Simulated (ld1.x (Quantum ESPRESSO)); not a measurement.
# Tc, PAW: a sweep of the scale of all radii

One potential is built and tested. Then the scale of all radii is changed, to learn what it costs or gains.

The numbers are computed with ld1.x (Quantum ESPRESSO) 7.5 (PBEsol, fully relativistic, spin-unpolarised reference atom).

## (1) Starting point

Typed settings, in words:

- element: technetium (Tc, Z = 43)
- type: PAW
- frozen core: [Ar] 3d10 4s2
- valence charge: 13
- reference configuration: 4p6 4d5.5 5s1.5 5p0
- partial waves: 5s (bound): rcut 2.25, rcutus 2.75 bohr; 5s channel at 0.25 Ry: rcut 2.25, rcutus 2.75 bohr; 4p (bound): rcut 1.75, rcutus 2.30 bohr; 5p (bound, empty): rcut 1.75, rcutus 2.30 bohr; 4d (bound): rcut 1.70, rcutus 1.95 bohr; 4d channel at 0.7 Ry: rcut 1.70, rcutus 1.95 bohr
- local potential: all-electron potential smoothed inside 2.55 bohr (lloc = -1)
- core correction: Bessel-smoothed model core inside 1.45 bohr
- augmentation charge: PSQ, inside the norm-conserving radii

The nodes and maxima of the atom's own shells, from an earlier all-electron run, set the scale for the radii.

All-electron outer shells of the reference configuration (PBEsol, scalar-relativistic, ld1.x):

| shell | level (eV) | outermost node (bohr) | outermost maximum (bohr) |
| --- | --- | --- | --- |
| 3d | -248.16 | – | 0.31 |
| 4s | -71.74 | 0.50 | 0.95 |
| 4p | -43.80 | 0.51 | 1.03 |
| 4d | -5.53 | 0.50 | 1.29 |
| 5s | -4.63 | 1.28 | 2.79 |
| 5p | -1.15 | 1.46 | 3.77 |

## (2) The first potential

File Tc.in:

```
 &input
   title='Tc', zed=43., rel=2, dft='PBESOL', iswitch=3,
   config='[Kr] 4d5.5 5s1.5 5p0', rel_dist='average',
   nld=5, rlderiv=3.00, eminld=-5.0, emaxld=5.0, deld=0.02
 /
 &inputp
   pseudotype=3, lpaw=.true., tm=.true., lloc=-1, rcloc=2.55,
   nlcc=.true., new_core_ps=.true., rcore=1.45,
   which_augfun='PSQ', rmatch_augfun_nc=.true.,
   file_pseudopw='Tc.UPF', file_wfcaegen='ae.wfc', file_wfcncgen='nc.wfc', file_beta='beta', file_chi='chi', file_wfcusgen='us.wfc'
 /
6
5S  1  0   1.50   0.00  2.25  2.75  0.0
5S  1  0   0.00   0.25  2.25  2.75  0.0
4P  2  1   6.00   0.00  1.75  2.30  0.0
5P  3  1   0.00   0.00  1.75  2.30  0.0
4D  3  2   5.50   0.00  1.70  1.95  0.0
4D  3  2   0.00   0.70  1.70  1.95  0.0
 &test
   configts(1)='4p6 4d5.5 5s1.5 5p0'
 /
```

The run is started by

```bash
ld1.x < Tc.in > Tc.out
```

The output, Tc.out (without the banner and most projector matrices):

```text
     Program LD1 v.7.5
     --------------------------- All-electron run ----------------------------

     Tc
     dirac relativistic calculation

     atomic number is 43.00
     dft =PBESOL   lsd =0 sic =0 latt =0  beta=0.20 tr2=1.0E-14
     Exchange-correlation= PBESOL
                           (   1   4  10   8   0   0   0)
     mesh =1231 r(mesh) = 100.86670 a.u. xmin = -7.00 dx = 0.01250
     1 Ry =  13.60569312 eV, c = 137.03599908

     n l j   nl                  e(Ry)          e(Ha)          e(eV)
     Spin orbit split results
     1 0 0.5 1S 1( 2.00)     -1531.9973      -765.9987    -20843.8856
     2 0 0.5 2S 1( 2.00)      -218.4300      -109.2150     -2971.8918
     2 1 0.5 2P 1( 2.00)      -201.4441      -100.7221     -2740.7868
     2 1 1.5 2P 1( 4.00)      -192.7607       -96.3804     -2622.6432
     3 0 0.5 3S 1( 2.00)       -37.9273       -18.9637      -516.0275
     3 1 0.5 3P 1( 2.00)       -31.4007       -15.7004      -427.2287
     3 1 1.5 3P 1( 4.00)       -29.9483       -14.9742      -407.4674
     4 0 0.5 4S 1( 2.00)        -5.2698        -2.6349       -71.6994
     4 1 0.5 4P 1( 2.00)        -3.3659        -1.6829       -45.7953
     4 1 1.5 4P 1( 4.00)        -3.1496        -1.5748       -42.8531
     3 2 1.5 3D 1( 4.00)       -18.3926        -9.1963      -250.2436
     3 2 2.5 3D 1( 6.00)       -18.1133        -9.0566      -246.4437
     4 2 1.5 4D 1( 2.20)        -0.4189        -0.2094        -5.6993
     4 2 2.5 4D 1( 3.30)        -0.3988        -0.1994        -5.4265
     5 0 0.5 5S 1( 1.50)        -0.3405        -0.1702        -4.6323
     5 1 0.5 5P 1( 0.00)        -0.0908        -0.0454        -1.2359
     5 1 1.5 5P 1( 0.00)        -0.0820        -0.0410        -1.1152
     Averaged results
     1 0     1S 1( 2.00)     -1531.9973      -765.9987    -20843.8856
     2 0     2S 1( 2.00)      -218.4300      -109.2150     -2971.8918
     2 1     2P 1( 6.00)      -195.6552       -97.8276     -2662.0244
     3 0     3S 1( 2.00)       -37.9273       -18.9637      -516.0275
     3 1     3P 1( 6.00)       -30.4324       -15.2162      -414.0545
     4 0     4S 1( 2.00)        -5.2698        -2.6349       -71.6994
     4 1     4P 1( 6.00)        -3.2217        -1.6109       -43.8339
     3 2     3D 1(10.00)       -18.2250        -9.1125      -247.9636
     4 2     4D 1( 5.50)        -0.4069        -0.2034        -5.5356
     5 0     5S 1( 1.50)        -0.3405        -0.1702        -4.6323
     5 1     5P 1( 0.00)        -0.0849        -0.0425        -1.1554

     final scf error:  4.2E-15 reached in  30 iterations

     Etot =   -8568.090757 Ry,   -4284.045378 Ha, -116574.813483 eV

     Ekin =    8899.512883 Ry,    4449.756442 Ha,  121084.041232 eV
     Encl =  -20714.302987 Ry,  -10357.151493 Ha, -281832.449697 eV
     Eh   =    3499.208581 Ry,    1749.604291 Ha,   47609.158131 eV
     Exc  =    -252.509234 Ry,    -126.254617 Ha,   -3435.563149 eV

     normalization and overlap integrals

     s(1S/1S) =  1.000000  <r> =   0.0343  <r2> =    0.0016  r(max) =   0.0224
     s(2S/2S) =  1.000000  <r> =   0.1493  <r2> =    0.0263  r(max) =   0.1257
     s(2P/2P) =  1.000000  <r> =   0.1271  <r2> =    0.0198  r(max) =   0.0979
     s(2P/2P) =  1.000000  <r> =   0.1318  <r2> =    0.0212  r(max) =   0.1017
     s(3S/3S) =  1.000000  <r> =   0.4155  <r2> =    0.1978  r(max) =   0.3730
     s(3P/3P) =  1.000000  <r> =   0.4093  <r2> =    0.1951  r(max) =   0.3593
     s(3P/3P) =  1.000000  <r> =   0.4199  <r2> =    0.2051  r(max) =   0.3684
     s(4S/4S) =  1.000000  <r> =   1.0592  <r2> =    1.2726  r(max) =   0.9525
     s(4P/4P) =  1.000000  <r> =   1.1556  <r2> =    1.5325  r(max) =   1.0013
     s(4P/4P) =  1.000000  <r> =   1.1866  <r2> =    1.6165  r(max) =   1.0266
     s(3D/3D) =  1.000000  <r> =   0.3971  <r2> =    0.1894  r(max) =   0.3092
     s(3D/3D) =  1.000000  <r> =   0.4006  <r2> =    0.1926  r(max) =   0.3131
     s(4D/4D) =  1.000000  <r> =   1.7622  <r2> =    3.8635  r(max) =   1.2697
     s(4D/4D) =  1.000000  <r> =   1.7882  <r2> =    3.9861  r(max) =   1.2857
     s(5S/5S) =  1.000000  <r> =   3.3662  <r2> =   13.0476  r(max) =   2.7907
     s(5P/5P) =  1.000000  <r> =   4.8471  <r2> =   27.9613  r(max) =   3.7203
     s(5P/5P) =  1.000000  <r> =   5.0310  <r2> =   30.1499  r(max) =   3.8145

     ------------------------ End of All-electron run ------------------------

     --------------------- Generating PAW atomic setup --------------------

      Generating local potential from pseudized AE potential:
      Matching radius rcloc =   2.5500

      Local pseudo, rcloc= 2.557 Estimated cut-off energy=     3.78 Ry

      Computing core charge for nlcc:

       r > 1.46 : true rho core
      Core charge pseudized with two Bessel functions
      Integrated core pseudo-charge :   3.24

     Fully relativistic calculation: |psi|^2

     Wfc 5S LC norm =  0.99996641 SC norm =  0.00003158 missing  0.00000201
     Speed at rcutus      0.439 a.u.,  v/c =  0.003207,  (v/c)^2 =  0.00001028

     Wfc 4P LC norm =  0.99972995 SC norm =  0.00027004 missing  0.00000001
     Speed at rcutus      0.317 a.u.,  v/c =  0.002310,  (v/c)^2 = -0.00000534

     Wfc 4P LC norm =  0.99974187 SC norm =  0.00025810 missing  0.00000003
     Speed at rcutus      0.327 a.u.,  v/c =  0.002388,  (v/c)^2 = -0.00000570

     Wfc 5P LC norm =  0.99998446 SC norm =  0.00001532 missing  0.00000022
     Speed at rcutus      0.368 a.u.,  v/c =  0.002687,  (v/c)^2 =  0.00000722

     Wfc 5P LC norm =  0.99998561 SC norm =  0.00001162 missing  0.00000277
     Speed at rcutus      0.341 a.u.,  v/c =  0.002488,  (v/c)^2 =  0.00000619

     Wfc 4D LC norm =  0.99986921 SC norm =  0.00013077 missing  0.00000002
     Speed at rcutus      0.800 a.u.,  v/c =  0.005839,  (v/c)^2 =  0.00003409

     Wfc 4D LC norm =  0.99987233 SC norm =  0.00012637 missing  0.00000131
     Speed at rcutus      0.808 a.u.,  v/c =  0.005898,  (v/c)^2 =  0.00003479
      Wfc-us  5S rcutus= 2.756  Estimated cut-off energy=     5.83 Ry
      Wfc-us  5S rcutus= 2.756  Estimated cut-off energy=     6.77 Ry
      Wfc-us  4P rcutus= 2.314  Estimated cut-off energy=    16.55 Ry
      Wfc-us  4P rcutus= 2.314  Estimated cut-off energy=    16.47 Ry
      Wfc-us  5P rcutus= 2.314  Estimated cut-off energy=    31.08 Ry
      Wfc-us  5P rcutus= 2.314  Estimated cut-off energy=    30.94 Ry
      Wfc-us  4D rcutus= 1.942  Estimated cut-off energy=    30.57 Ry
      Wfc-us  4D rcutus= 1.942  Estimated cut-off energy=    30.53 Ry
      Wfc-us  4D rcutus= 1.942  Estimated cut-off energy=    38.57 Ry
      Wfc-us  4D rcutus= 1.942  Estimated cut-off energy=    38.01 Ry

     Required augmentation: PSQ   radius:    2.750000

     Q pseudized with Bessel functions
     Expected ecutrho=     165.7628 due to l1=  2   l2=  2

     Estimated PAW energy = -347.286005 Ryd

     The PAW screened D coefficients
     0.57332     0.55423     0.00000     0.00000     0.00000     0.00000
     0.00000     0.00000     0.00000     0.00000
     0.55423     0.53729     0.00000     0.00000     0.00000     0.00000
     0.00000     0.00000     0.00000     0.00000
     0.00000     0.00000    -3.20065     0.00000    -0.34858     0.00000
     0.00000     0.00000     0.00000     0.00000
     0.00000     0.00000     0.00000    -2.95243     0.00000    -0.32709
     0.00000     0.00000     0.00000     0.00000
     0.00000     0.00000    -0.34858     0.00000    -1.06058     0.00000
     0.00000     0.00000     0.00000     0.00000
     0.00000     0.00000     0.00000    -0.32709     0.00000    -0.87457
     0.00000     0.00000     0.00000     0.00000
     0.00000     0.00000     0.00000     0.00000     0.00000     0.00000
    -1.43918     0.00000    -0.94999     0.00000
     0.00000     0.00000     0.00000     0.00000     0.00000     0.00000
     0.00000    -1.39934     0.00000    -0.92949
     0.00000     0.00000     0.00000     0.00000     0.00000     0.00000
    -0.94999     0.00000    -0.63499     0.00000
     0.00000     0.00000     0.00000     0.00000     0.00000     0.00000
     0.00000    -0.92949     0.00000    -0.62279

     The PAW descreened D coefficients (US)
     0.43738     0.39163     0.00000     0.00000     0.00000     0.00000
     0.00000     0.00000     0.00000     0.00000
     0.39163     0.34960     0.00000     0.00000     0.00000     0.00000
     0.00000     0.00000     0.00000     0.00000
     0.00000     0.00000    -0.13198     0.00000    -0.85994     0.00000
     0.00000     0.00000     0.00000     0.00000
     0.00000     0.00000     0.00000    -0.16337     0.00000    -0.81642
     0.00000     0.00000     0.00000     0.00000
     0.00000     0.00000    -0.85994     0.00000    -2.64483     0.00000
     0.00000     0.00000     0.00000     0.00000
     0.00000     0.00000     0.00000    -0.81642     0.00000    -2.21086
     0.00000     0.00000     0.00000     0.00000
     0.00000     0.00000     0.00000     0.00000     0.00000     0.00000
    -0.53342     0.00000    -0.18349     0.00000
     0.00000     0.00000     0.00000     0.00000     0.00000     0.00000
     0.00000    -0.53926     0.00000    -0.19289
     0.00000     0.00000     0.00000     0.00000     0.00000     0.00000
    -0.18349     0.00000    -0.18020     0.00000
     0.00000     0.00000     0.00000     0.00000     0.00000     0.00000
     0.00000    -0.19289     0.00000    -0.17766

     ------------------- End of pseudopotential generation -------------------

     [... the all-electron block is printed once more ...]


     Computing logarithmic derivative in   2.98939
     Computing logarithmic derivative in   2.98939
     Computing the partial wave expansion
     R is outside the sphere for l=    0 j= 0.50
     R is outside the sphere for l=    0 j= 0.50
     R is outside the sphere for l=    1 j= 0.50
     R is outside the sphere for l=    1 j= 0.50
     R is outside the sphere for l=    1 j= 1.50
     R is outside the sphere for l=    1 j= 1.50
     R is outside the sphere for l=    2 j= 1.50
     R is outside the sphere for l=    2 j= 1.50
     R is outside the sphere for l=    2 j= 2.50
     R is outside the sphere for l=    2 j= 2.50

     ---------------------- Testing the pseudopotential ----------------------

     Tc
     dirac relativistic calculation

     atomic number is 43.00   valence charge is 13.00
     dft = SLA  PW   PSX  PSC   lsd =0 sic =0 latt =0  beta=0.20 tr2=1.0E-14
     mesh =1231 r(mesh) = 100.86670 xmin = -7.00 dx = 0.01250

     n l  j  nl             e AE (Ry)       e PS (Ry)    De AE-PS (Ry)
     2 1 0.5 4P   1( 2.00)       -3.36590       -3.36590        0.00000
     2 1 1.5 4P   1( 4.00)       -3.14965       -3.14965        0.00000
     3 2 1.5 4D   1( 2.20)       -0.41889       -0.41889        0.00000
     3 2 2.5 4D   1( 3.30)       -0.39884       -0.39884        0.00000
     1 0 0.5 5S   1( 1.50)       -0.34047       -0.34047        0.00000
     3 1 0.5 5P   1( 0.00)       -0.09083       -0.09083       -0.00000
     3 1 1.5 5P   1( 0.00)       -0.08196       -0.08196        0.00000

     eps = 9.2E-17  iter =  4

     Etot =   -8568.090757 Ry,   -4284.045378 Ha, -116574.813483 eV
     Etotps =  -347.286007 Ry,    -173.643003 Ha,   -4725.066837 eV

     Ekin =     177.574628 Ry,      88.787314 Ha,    2416.025900 eV
     Encl =    -367.971768 Ry,    -183.985884 Ha,   -5006.510957 eV
     Ehrt =      95.620372 Ry,      47.810186 Ha,    1300.981442 eV
     Ecxc =    -252.509239 Ry,    -126.254620 Ha,   -3435.563222 eV
     (Ecc =      -3.746775 Ry,      -1.873387 Ha,     -50.977467 eV)

     ---------------------- End of pseudopotential test ----------------------
```

It took 2.8 s on 1 thread, shared host. This counts the later configuration tests of the new file too.

## (3) Testing the new file in other configurations

File Tc.test.in:

```
 &input
   title='Tc', zed=43., rel=2, dft='PBESOL', iswitch=2,
   config='[Kr] 4d5.5 5s1.5 5p0', rel_dist='average'
 /
 &test
   file_pseudo='Tc.UPF', nconf=8,
   configts(1)='4p6 4d5.5 5s1.5 5p0',
   configts(2)='4p6 4d5 5s2 5p0',
   configts(3)='4p6 4d5 5s1 5p0',
   configts(4)='4p6 4d5 5s0 5p0',
   configts(5)='4p6 4d6 5s1 5p0',
   configts(6)='4p6 4d3 5s0 5p0',
   configts(7)='4p6 4d6 5s0 5p0',
   configts(8)='4p6 4d5 5s0 5p1'
 /
```

The run is started by

```bash
ld1.x < Tc.test.in > Tc.test.out
```

Tc.test.out, the pseudopotential blocks:

```text
     ---------------------- Testing the pseudopotential ----------------------

     Tc
     dirac relativistic calculation

     atomic number is 43.00   valence charge is 13.00
     dft =SLA  PW   PSX  PSC   lsd =0 sic =0 latt =0  beta=0.20 tr2=1.0E-14
     mesh =1231 r(mesh) = 100.86670 xmin = -7.00 dx = 0.01250

     n l  j  nl             e AE (Ry)       e PS (Ry)    De AE-PS (Ry)
     2 1 0.5 4P   1( 2.00)       -3.36590       -3.36590        0.00000
     2 1 1.5 4P   1( 4.00)       -3.14965       -3.14965        0.00000
     3 2 1.5 4D   1( 2.20)       -0.41889       -0.41889        0.00000
     3 2 2.5 4D   1( 3.30)       -0.39884       -0.39884        0.00000
     1 0 0.5 5S   1( 1.50)       -0.34047       -0.34047        0.00000
     3 1 0.5 5P   1( 0.00)       -0.09083       -0.09083       -0.00000
     3 1 1.5 5P   1( 0.00)       -0.08196       -0.08196        0.00000

     eps = 2.7E-16  iter =  4

     Etot =   -8568.090757 Ry,   -4284.045378 Ha, -116574.813483 eV
     Etotps =  -347.286007 Ry,    -173.643003 Ha,   -4725.066835 eV

     Ekin =     177.574628 Ry,      88.787314 Ha,    2416.025902 eV
     Encl =    -367.971768 Ry,    -183.985884 Ha,   -5006.510956 eV
     Ehrt =      95.620372 Ry,      47.810186 Ha,    1300.981441 eV
     Ecxc =    -252.509239 Ry,    -126.254620 Ha,   -3435.563222 eV
     (Ecc =      -3.746775 Ry,      -1.873387 Ha,     -50.977467 eV)

     ---------------------- End of pseudopotential test ----------------------

     ---------------------- Testing the pseudopotential ----------------------

     Tc
     [...]
     n l  j  nl             e AE (Ry)       e PS (Ry)    De AE-PS (Ry)
     2 1 0.5 4P   1( 2.00)       -3.47717       -3.47804        0.00087
     2 1 1.5 4P   1( 4.00)       -3.25942       -3.26023        0.00081
     3 2 1.5 4D   1( 2.00)       -0.50295       -0.50325        0.00031
     3 2 2.5 4D   1( 3.00)       -0.48191       -0.48220        0.00029
     1 0 0.5 5S   1( 2.00)       -0.37344       -0.37340       -0.00004
     3 1 0.5 5P   1( 0.00)       -0.10834       -0.10835        0.00001
     3 1 1.5 5P   1( 0.00)       -0.09813       -0.09814        0.00001

     eps = 8.8E-15  iter = 10

     Etot =   -8568.045153 Ry,   -4284.022577 Ha, -116574.193019 eV
     Etotps =  -347.240321 Ry,    -173.620161 Ha,   -4724.445251 eV
     dEtot_ae =       0.045603 Ry
     dEtot_ps =       0.045686 Ry,   Delta E=      -0.000082 Ry

     [...]
     ---------------------- End of pseudopotential test ----------------------

     ---------------------- Testing the pseudopotential ----------------------

     Tc
     [...]
     n l  j  nl             e AE (Ry)       e PS (Ry)    De AE-PS (Ry)
     2 1 0.5 4P   1( 2.00)       -4.03493       -4.03571        0.00078
     2 1 1.5 4P   1( 4.00)       -3.81743       -3.81816        0.00073
     3 2 1.5 4D   1( 2.00)       -1.05049       -1.05083        0.00034
     3 2 2.5 4D   1( 3.00)       -1.02873       -1.02906        0.00033
     1 0 0.5 5S   1( 1.00)       -0.83998       -0.83998       -0.00000
     3 1 0.5 5P   1( 0.00)       -0.51429       -0.51429        0.00000
     3 1 1.5 5P   1( 0.00)       -0.49708       -0.49709        0.00001

     eps = 3.8E-15  iter = 10

     Etot =   -8567.442744 Ry,   -4283.721372 Ha, -116565.996828 eV
     Etotps =  -346.637932 Ry,    -173.318966 Ha,   -4716.249330 eV
     dEtot_ae =       0.648012 Ry
     dEtot_ps =       0.648075 Ry,   Delta E=      -0.000062 Ry

     [...]
     ---------------------- End of pseudopotential test ----------------------

     ---------------------- Testing the pseudopotential ----------------------

     Tc
     [...]
     n l  j  nl             e AE (Ry)       e PS (Ry)    De AE-PS (Ry)
     2 1 0.5 4P   1( 2.00)       -4.67022       -4.67104        0.00082
     2 1 1.5 4P   1( 4.00)       -4.45267       -4.45345        0.00078
     3 2 1.5 4D   1( 2.00)       -1.66656       -1.66704        0.00048
     3 2 2.5 4D   1( 3.00)       -1.64383       -1.64430        0.00047
     1 0 0.5 5S   1( 0.00)       -1.34698       -1.34710        0.00012
     3 1 0.5 5P   1( 0.00)       -0.96809       -0.96823        0.00014
     3 1 1.5 5P   1( 0.00)       -0.94425       -0.94441        0.00016

     eps = 8.9E-15  iter = 14

     Etot =   -8566.352000 Ry,   -4283.176000 Ha, -116551.156494 eV
     Etotps =  -345.547138 Ry,    -172.773569 Ha,   -4701.408323 eV
     dEtot_ae =       1.738757 Ry
     dEtot_ps =       1.738869 Ry,   Delta E=      -0.000112 Ry

     [...]
     ---------------------- End of pseudopotential test ----------------------

     ---------------------- Testing the pseudopotential ----------------------

     Tc
     [...]
     n l  j  nl             e AE (Ry)       e PS (Ry)    De AE-PS (Ry)
     2 1 0.5 4P   1( 2.00)       -3.26301       -3.26228       -0.00073
     2 1 1.5 4P   1( 4.00)       -3.04807       -3.04739       -0.00068
     3 2 1.5 4D   1( 2.40)       -0.34154       -0.34136       -0.00018
     3 2 2.5 4D   1( 3.60)       -0.32245       -0.32229       -0.00016
     1 0 0.5 5S   1( 1.00)       -0.30878       -0.30889        0.00011
     3 1 0.5 5P   1( 0.00)       -0.07416       -0.07420        0.00005
     3 1 1.5 5P   1( 0.00)       -0.06654       -0.06658        0.00004

     eps = 5.5E-16  iter = 11

     Etot =   -8568.112452 Ry,   -4284.056226 Ha, -116575.108667 eV
     Etotps =  -347.307627 Ry,    -173.653813 Ha,   -4725.360991 eV
     dEtot_ae =      -0.021696 Ry
     dEtot_ps =      -0.021620 Ry,   Delta E=      -0.000076 Ry

     [...]
     ---------------------- End of pseudopotential test ----------------------
```

3 tests gave no usable energy difference (4p6 4d3 5s0 5p0; 4p6 4d6 5s0 5p0; 4p6 4d5 5s0 5p1); the test run stopped with "negative rho".

Excitation and ionisation energies from 4p6 4d5.5 5s1.5 5p0, with the error of the potential. The frozen-core shift comes from a second all-electron run, not shown, with the core orbitals held at their reference shape; it is that run's ΔE less the relaxed one.

```tsv
valence configuration	charge	ΔE all-electron (eV)	error AE − PS (meV)	frozen-core shift (meV)
4p6 4d5 5s2 5p0	0	0.620	-1.1	+1.3
4p6 4d5 5s1 5p0	+1	8.817	-0.8	+1.0
4p6 4d5 5s0 5p0	+2	23.657	-1.5	+1.6
4p6 4d6 5s1 5p0	0	-0.295	-1.0	+1.0
```

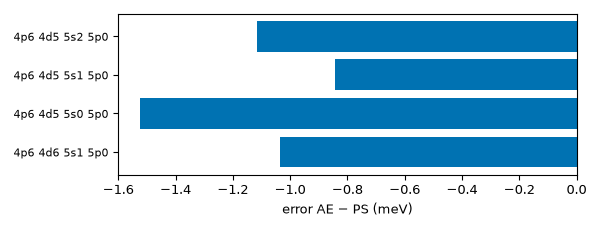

Error of the potential in each test configuration.

## (4) Logarithmic derivatives

Taken from the files of the generation run. The phase is arctan(r·u′/u) with u = r·R, unwrapped, with energies in Ry. A pole is an energy at which the radial function vanishes at the test radius. The pseudo phase is shifted by a multiple of π to meet the all-electron one at the reference energy. Levels narrower than the energy grid can be missing from the poles. The last column is the largest difference on the grid between −1 and +1 Ry.

| channel | radius (bohr) | reference (Ry) | poles AE | poles PS | window around the reference with phases within 0.05 rad (Ry) | largest difference near zero (rad) |
| --- | --- | --- | --- | --- | --- | --- |
| s | 2.99 | -0.34 | 1.26 | 1.26, 2.31 | below 2.1 | 0.000 |
| p1/2 | 2.99 | -0.09 | -3.35, 2.18 | -3.35, 2.12 | below 3.7 | 0.004 |
| p3/2 | 2.99 | -0.08 | -3.12, 2.31 | -3.12, 2.23 | below 3.7 | 0.004 |
| d3/2 | 2.99 | -0.42 | -0.20, 4.16 | -0.20, 4.17 | the whole range | 0.000 |
| d5/2 | 2.99 | -0.40 | -0.17, 4.19 | -0.17, 4.21 | the whole range | 0.000 |

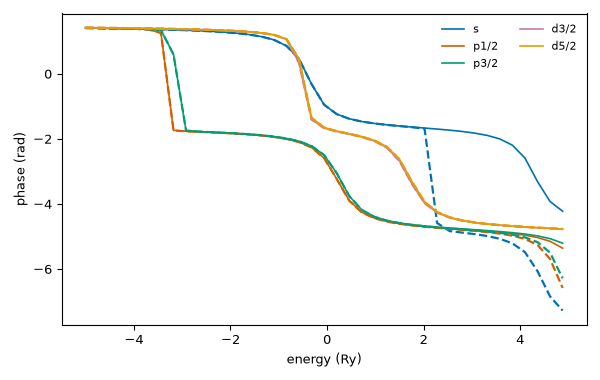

Phases by channel: all-electron solid, pseudo dashed.

(Part 1 of 2 ends here.)
